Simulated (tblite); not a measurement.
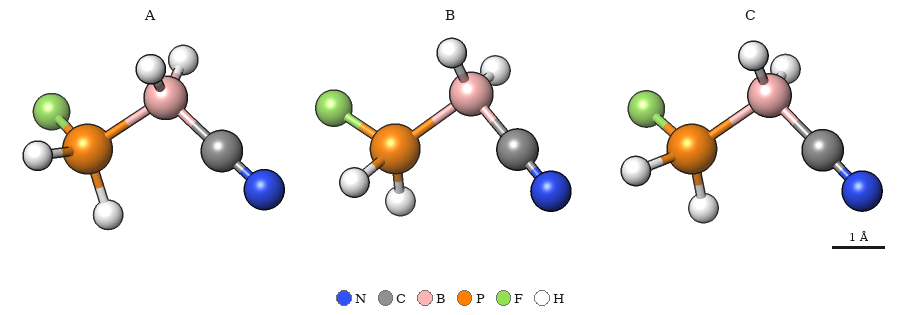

3 geometries from one relaxation of CH₄BFNP, in shuffled order. Style: ball-and-stick. Shown at a tilt.

All numbers below come from tblite 0.8.0, GFN2-xTB geometry optimisation, gas phase. 

**Order the frames from highest to lowest energy.**

A, C, B. They are steps 0, 31, 72, at +52.9 kJ/mol, +4.47 kJ/mol relative to the last. The atom that moves furthest after the best rigid fit is the F atom (0.70 Å). Largest moves by element: F 0.70 Å, H 0.63 Å, N 0.49 Å, C 0.23 Å, B 0.16 Å, P 0.15 Å. Among the contacts that change: F–P 1.678 → 1.612 Å, B–H 1.166 → 1.188 Å, B–P 1.919 → 1.899 Å, H–P 1.404 → 1.388 Å. Bond angles that change, for instance: B–P–H 109.5° → 122.4°, F–P–H 108.7° → 96.4°, F–P–H 107.6° → 96.4°. Groups turn about B–P by about 45°. After 72 geometry steps the energy has fallen by 52.9 kJ/mol. The run took 0.17 s on 1 thread of Intel(R) Xeon(R) 6975P-C, on a shared host.
